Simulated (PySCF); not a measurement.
BCp (C5H5B).

Method: CAM-B3LYP/6-31+G*; geometry: GFN2-xTB; program: PySCF. No frequency check shows the geometry to be a minimum.

Cartesian coordinates (Å):

```
B1      -0.0001   -0.0002    1.1988
C2      -1.1864   -0.1515   -0.1738
C3      -0.2224   -1.1751   -0.1747
C4       1.0491   -0.5746   -0.1746
C5       0.8708    0.8202   -0.1737
C6      -0.5109    1.0813   -0.1751
H7      -2.2525   -0.2878   -0.1512
H8      -0.4223   -2.2311   -0.1529
H9       1.9916   -1.0910   -0.1528
H10      1.6532    1.5570   -0.1511
H11     -0.9702    2.0529   -0.1537
```

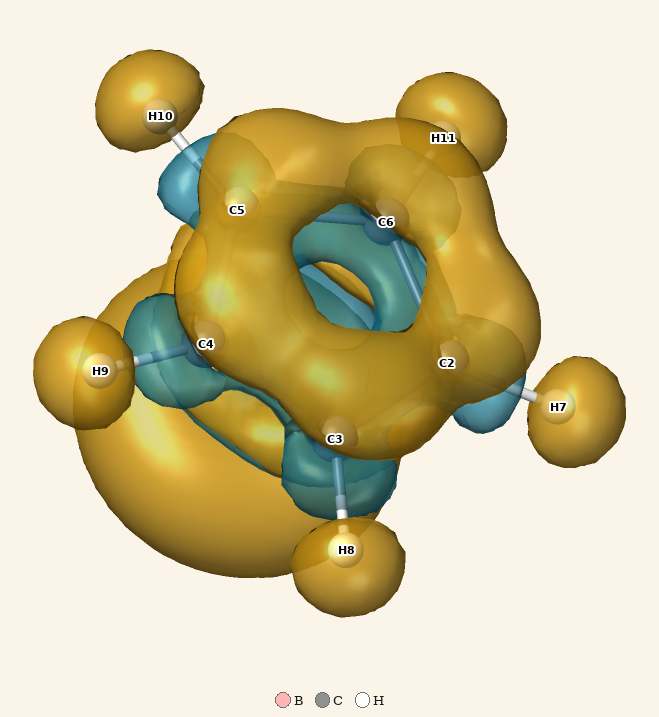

Fukui function f⁻ = ρ(N) − ρ(N−1) at fixed geometry, surfaces at ±0.015 e/Å³ (yellow positive, teal negative).

Which atoms respond most to the removal of an electron?

Answer. f⁻ (Hirshfeld-condensed) is largest on B1 (0.48); the vertical ionisation energy is 6.62 eV. Condensed values hint at sites of electrophilic attack but needn't mark the atom that reacts. Orbital relaxation makes it negative in places (0.20 e in all).

```json
{"atom": "B1", "f⁻": "+0.48", "charge": "−0.23"}
{"atom": "C2", "f⁻": "+0.07", "charge": "−0.04"}
{"atom": "C3", "f⁻": "+0.07", "charge": "−0.04"}
{"atom": "C4", "f⁻": "+0.07", "charge": "−0.04"}
{"atom": "C5", "f⁻": "+0.07", "charge": "−0.04"}
{"atom": "C6", "f⁻": "+0.07", "charge": "−0.04"}
{"atom": "H7", "f⁻": "+0.04", "charge": "+0.08"}
{"atom": "H8", "f⁻": "+0.04", "charge": "+0.08"}
{"atom": "H9", "f⁻": "+0.04", "charge": "+0.08"}
{"atom": "H10", "f⁻": "+0.04", "charge": "+0.08"}
{"atom": "H11", "f⁻": "+0.04", "charge": "+0.08"}
```

Run time: the PySCF run behind this (11 atoms in its input) took 4.9 min on one thread of Arm Neoverse V1. The host was shared, so the time is rough.
